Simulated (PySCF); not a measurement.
**H$_{4}$N$_{2}$O$_{2}$W (WO2(NH2)2): density, localisation and related maps**

Input file:

```
{"job": {"kind": "sp", "xc": "B3LYP", "basis": "ma-def2-SVP", "d3": "d3bj", "grid": 2}, "charge": 0, "multiplicity": 1}
W      0.515416    -0.192039     0.351681
O      0.408994    -0.464534     2.062596
O      2.090658    -0.480787    -0.319465
N      0.060201     1.688192     0.021333
H      0.438684     2.250212    -0.748459
H     -0.536268     2.257013     0.631401
N     -0.741619    -1.421178    -0.520660
H     -1.579872    -1.807420    -0.073930
H     -0.611424    -1.813968    -1.458957
```

Run with:

```sh
OMP_NUM_THREADS=1 python redox_run.py task.json out
```

Geometry: BP86-D3(BJ)/def2-SVP; core potentials replace the inner electrons of W.

Computed with DFT single point, gas phase, functional B3LYP in PySCF.

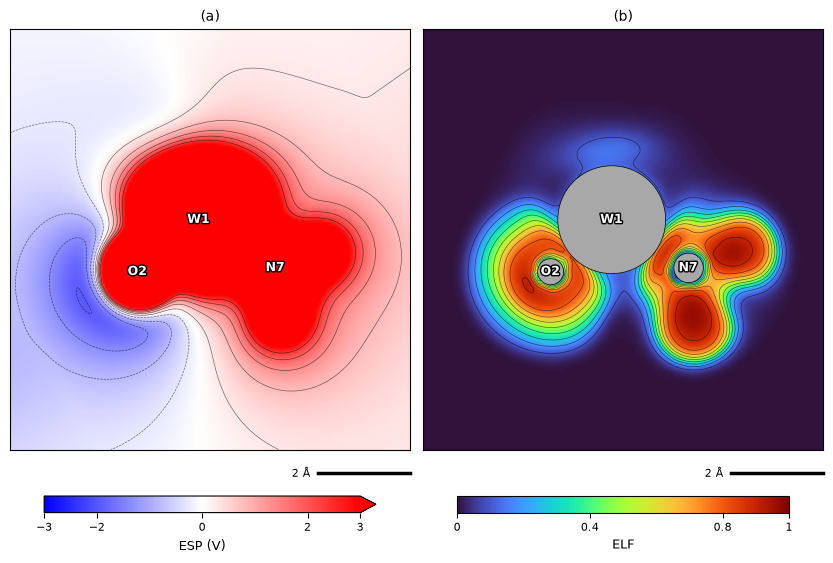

Figure 1. (a) molecular electrostatic potential; (b) ELF on the plane of atoms O2, W1 and N7. Grey discs cover the atomic cores in the ELF map.

**What do the fields say about this system?**

- The plane passes through W, O and N nuclei.
- W–O (1.74 Å): the ELF peaks at about 0.80 in the valence shell of O, 0.5 Å from its nucleus, and drops to about 0.35 between the two atoms.
- W–N (1.96 Å): the ELF peaks at about 0.85 in the valence shell of N, 0.6 Å from its nucleus, and is about 0.30 at the midpoint.
- In this plane, outside the dense part of the molecule, the potential is most negative (−1.9 V) near O2.

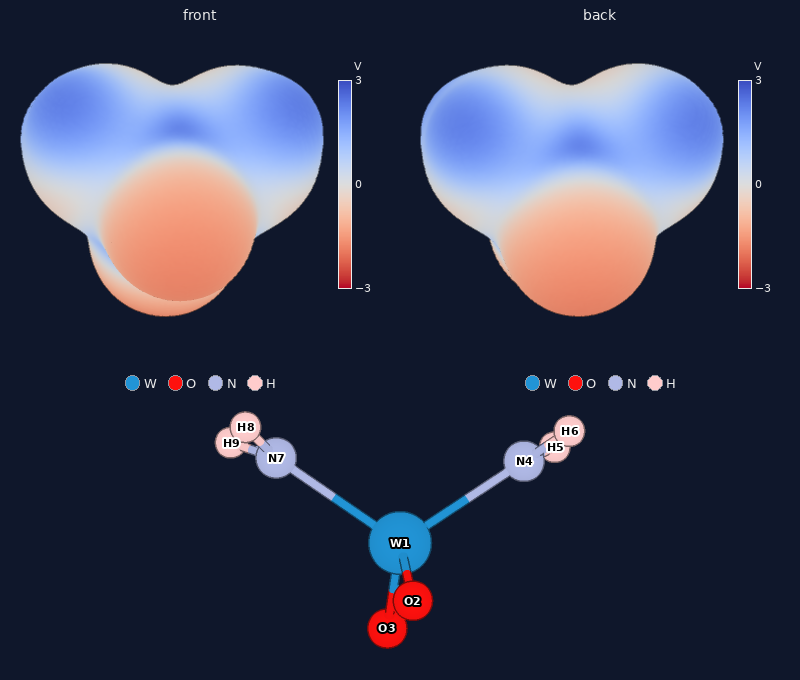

Figure 2. The electrostatic potential painted on the density surface at 0.002 e/bohr³, seen from the front and from behind; red is negative and blue positive. The bare structure is drawn below in the same view.

**Which sites attract a positive test charge, and which a negative one?**

A positive charge is drawn to the negative regions and a negative charge to the positive ones. The most negative region (about −1.8 V, or −42 kcal/mol for a unit charge) lies over O2 and O3, the most positive (about +2.2 V, or +51 kcal/mol for a unit charge) over H5, H6, H8 and H9.

**What dipole moment does the calculation give?**

Its dipole moment is 4.74 D.

Run time: the PySCF run behind this (9 atoms in its input) took 8.1 s of wall time on one thread of Intel Xeon Platinum 8488C, with a peak memory of 0.54 GiB. The host was shared with other jobs, which can slow a run.
